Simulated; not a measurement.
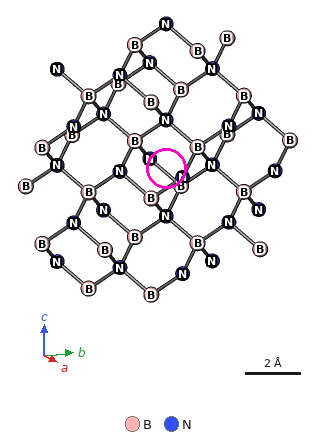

Perfect BN. A ball-and-stick model of the atoms within 5.4 Å of one point, in a slice 3.4 Å thick across the line of sight, seen slightly off an axis.

All numbers below come from DFT, PBEsol, PAW, plane waves. (plane-wave cutoff 420 eV; k-point mesh 1 × 1 × 1; mesh shifted by (0.25, 0.25, 0.25); collinear spin) Fermi-Dirac smearing of 0.01 eV. A uniform background neutralises the charged cell. The axes drawn are those of the host's conventional cell.

An extra beryllium atom is put between the host's atoms (an interstitial) at the ringed place, in charge state −1. The supercell has 64 sites, and the atoms are relaxed at the host's cell.

Predict the relaxed surroundings of the defect.

The Be atom starts with 4 B at 1.56 Å, 6 N at 1.80 to 1.81 Å around its place and ends with 3 N at 1.51 to 1.67 Å, 1 B at 1.61 Å. Of the host's atoms, a boron atom moves furthest from its site, by 0.84 Å. The Be atom itself moves 0.74 Å from where it was put. The cell's net moment is 1.00 μB.

The relaxed defect, seen from the same direction:

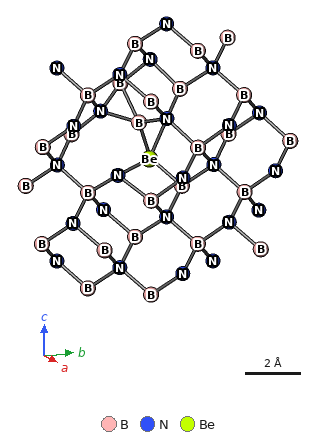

Limits of the set-up: the periodic images lie only 7.2 Å apart, so the values are limited by the cell's size; the cell is charged, on a uniform background, and energies carry no finite-size correction.

Time and hardware: the PBEsol relaxation behind this (65 atoms in its input) took 12 s of wall time on one NVIDIA GB200 GPU, with 8 threads of Arm Neoverse V2. The command was `dft run in.yaml --threads 8 --pin off --max-ram 118750MiB --runs-dir r --events-out ev --progress --plain --backend cuda --devices 0, --max-vram 170GiB`. The machine was shared, so the time is rough. The program was a development build.
